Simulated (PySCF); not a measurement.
**Run report: C6H10N (charge +1), excited-state calculation**

The run: excited-state calculation of C6H10N, charge +1, SMILES C=C(C)C[N+]#CC. Method and program: TDDFT PBE0/def2-SVPD, vertical, gas phase, core orbitals frozen in the response (PySCF 2.14.0).

The geometry comes from this level: GFN2-xTB.

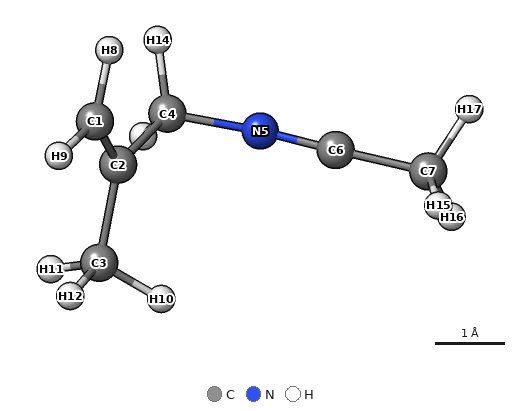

Fig. 1: The structure as given in the input (ball-and-stick view, seen at a tilt; atoms are numbered from 1 in the order of the input). Bond lengths as drawn: C–C 1.32 to 1.53 Å, C–H 1.08 to 1.09 Å and C–N 1.15 to 1.38 Å.

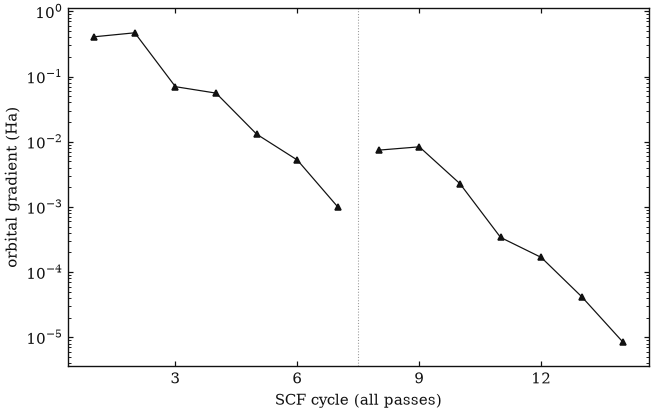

Fig. 2: Convergence of the self-consistent field: orbital gradient against the SCF cycle. The dotted line marks the change from a coarse to the final integration grid. The first 7 cycles use a coarse grid, the final grid takes over at cycle 8, and the field converges after 14 cycles in all.

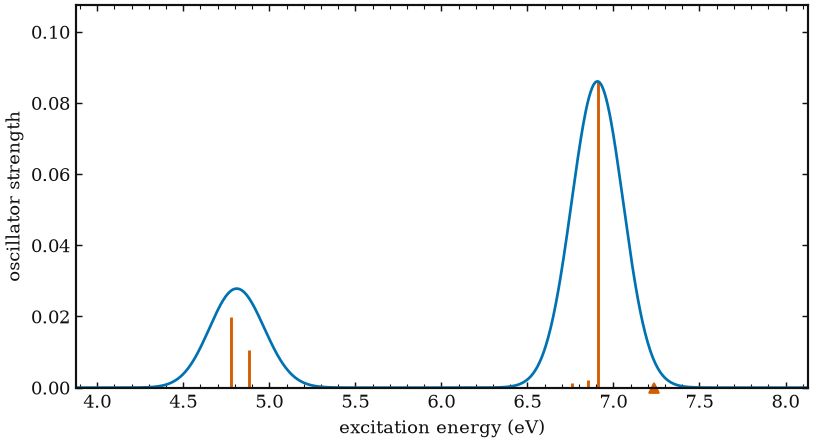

Fig. 3: Computed excitations as sticks (degenerate states added up, dark ones marked on the axis), with a Gaussian envelope of 0.35 eV full width at half maximum, scaled to the tallest. Of the 6 states the lowest lies at 4.78 eV (f = 0.020); the strongest line is at 6.91 eV, or 179 nm (f = 0.086).

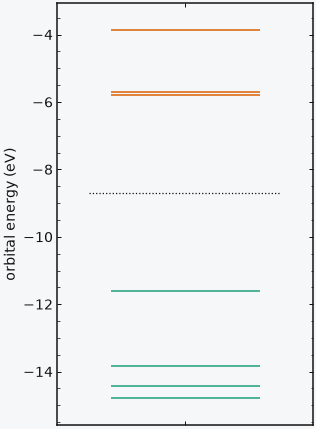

Fig. 4: Orbital energies near the frontier; the dotted line parts filled from empty levels, and levels within 0.02 eV of each other stand side by side. Highest filled −11.62 eV, lowest empty −5.80 eV, 5.82 eV apart.

These pictures come from the run below.

### Input
```
{"job": {"kind": "uv", "xc": "PBE0", "basis": "def2-SVPD", "nstates": 6, "ntriplets": 2}, "charge": 1, "multiplicity": 1}
C     -1.793153     1.561354    -0.861366
C     -1.362502     0.393191    -0.418114
C     -1.911256    -0.327581     0.768232
C     -0.227971    -0.328695    -1.138374
N      0.967369    -0.106605    -0.475583
C      1.892039     0.160838     0.155316
C      3.043698     0.466356     0.896961
H     -1.376568     2.046010    -1.727616
H     -2.607104     2.072804    -0.379081
H     -1.121795    -0.591907     1.470838
H     -2.400228    -1.249383     0.454897
H     -2.642325     0.286847     1.283205
H     -0.405321    -1.408833    -1.159323
H     -0.115838     0.038522    -2.162640
H      2.823274     1.258387     1.617115
H      3.392232    -0.417762     1.436345
H      3.838451     0.807949     0.229279
```

The first line tells a small driver script what to run in PySCF; the rest is the geometry in Å.

Run as:
```bash
OMP_NUM_THREADS=1 python <driver script> task.json out
```

### Output
```
coarse grid: 13784 points
cycle   1  E = -288.4711632610  dE =  1.170e+00  |g| = 4.067e-01  |ddm| = 7.184e+00
cycle   2  E = -288.4580400081  dE =  1.312e-02  |g| = 4.683e-01  |ddm| = 1.818e+00
cycle   3  E = -288.5187261792  dE = -6.069e-02  |g| = 6.980e-02  |ddm| = 9.521e-01
cycle   4  E = -288.5192261915  dE = -5.000e-04  |g| = 5.561e-02  |ddm| = 1.383e-01
cycle   5  E = -288.5198703250  dE = -6.441e-04  |g| = 1.302e-02  |ddm| = 6.667e-02
cycle   6  E = -288.5199036059  dE = -3.328e-05  |g| = 5.224e-03  |ddm| = 2.144e-02
cycle   7  E = -288.5199100851  dE = -6.479e-06  |g| = 9.886e-04  |ddm| = 8.244e-03
final grid: 131960 points
cycle   8  E = -288.5605897753  dE = -3.676e-05  |g| = 7.422e-03  |ddm| = 1.210e-01
cycle   9  E = -288.5605864823  dE =  3.293e-06  |g| = 8.342e-03  |ddm| = 2.763e-02
cycle  10  E = -288.5606035515  dE = -1.707e-05  |g| = 2.268e-03  |ddm| = 1.383e-02
cycle  11  E = -288.5606047397  dE = -1.188e-06  |g| = 3.396e-04  |ddm| = 2.797e-03
cycle  12  E = -288.5606047589  dE = -1.918e-08  |g| = 1.677e-04  |ddm| = 6.615e-04
cycle  13  E = -288.5606047648  dE = -5.933e-09  |g| = 4.159e-05  |ddm| = 2.629e-04
cycle  14  E = -288.5606047653  dE = -4.504e-10  |g| = 8.551e-06  |ddm| = 9.629e-05
converged SCF energy = -288.5606047653

Static polarisability (au): isotropic 75.520, principal 60.765 68.048 97.748

Singlet excitations
state   eV       nm        f      main configurations
  1   4.7751    259.6   0.01988   H->L 0.97
  2   4.8832    253.9   0.01065   H->L+1 0.98
  3   6.7620    183.4   0.00135   H-1->L+1 0.77, H-1->L 0.10
  4   6.8503    181.0   0.00221   H->L+2 0.56, H-1->L 0.21, H->L+3 0.14
  5   6.9096    179.4   0.08608   H-1->L 0.53, H->L+2 0.24, H-3->L+1 0.08
  6   7.2338    171.4   0.00006   H-3->L 0.85

Triplet excitations (Tamm-Dancoff, eV): 4.1318 4.8143
```

### Key numbers

- outcome: converged
- total energy: −288.560605 hartree
- HOMO: −11.62 eV
- LUMO: −5.80 eV
- mean polarisability: 75.52 a.u.
- lowest singlet excitation: 4.78 eV
- hardware: 1 CPU thread, shared host
- wall time: 25 s
- peak memory: 0.88 GiB

Hardware: one thread of Arm Neoverse V2. The machine was shared with other jobs.
